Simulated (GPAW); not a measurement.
# ZrSe₂: electron bands

A single layer of ZrSe₂ with a hexagonal cell, 3.3 Å from its lowest to its highest nuclei, a = 3.606 Å in the plane. These bands were computed with LDA in GPAW (a plane-wave cutoff of 450 eV). Dots are the computed points. Zero is the top of the valence band.

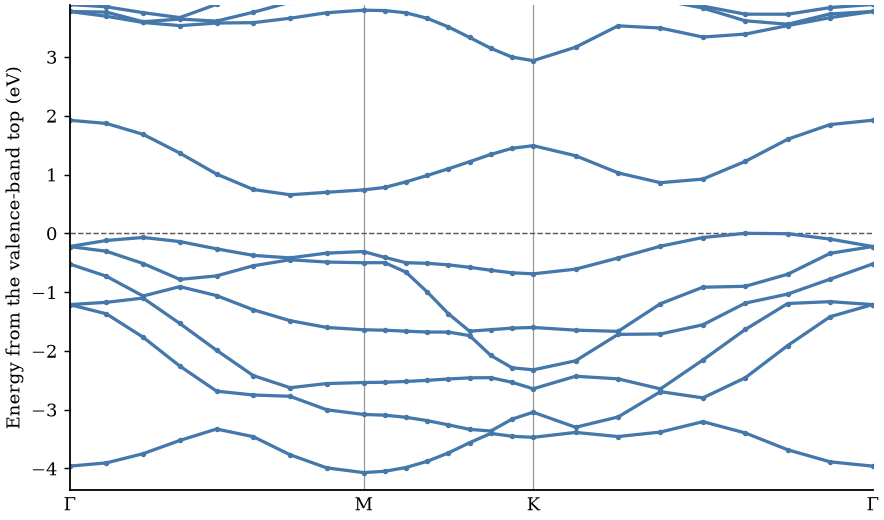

On the lines shown, the highest filled state is between Γ and K (about 37 % of the way from Γ), the lowest empty one between M and Γ (about 25 % of the way from M). The gap between them is 0.66 eV and indirect; the smallest vertical gap is 0.99 eV, between K and Γ (about 50 % of the way from K). The uppermost set of filled bands, six in number, spans 4.1 eV on these lines. Gaps from LDA tend to fall short of measured ones, often by a third or more. Spin–orbit coupling isn't included.

Wall times in the study that this comes from, which may hold more runs than are used here (GPAW, LDA, ZrSe2, 3 atoms, cutoff 450 eV), all on 8 MPI ranks of Intel Xeon 6975P-C (Granite Rapids), shared host:

| run | k-mesh | wall time |
| --- | --- | --- |
| SCF | 12×12×1 | 14 s |
| bands | – | 14 s |

Each time is that of one step. Some steps read the files of earlier runs, which need not all be listed here.
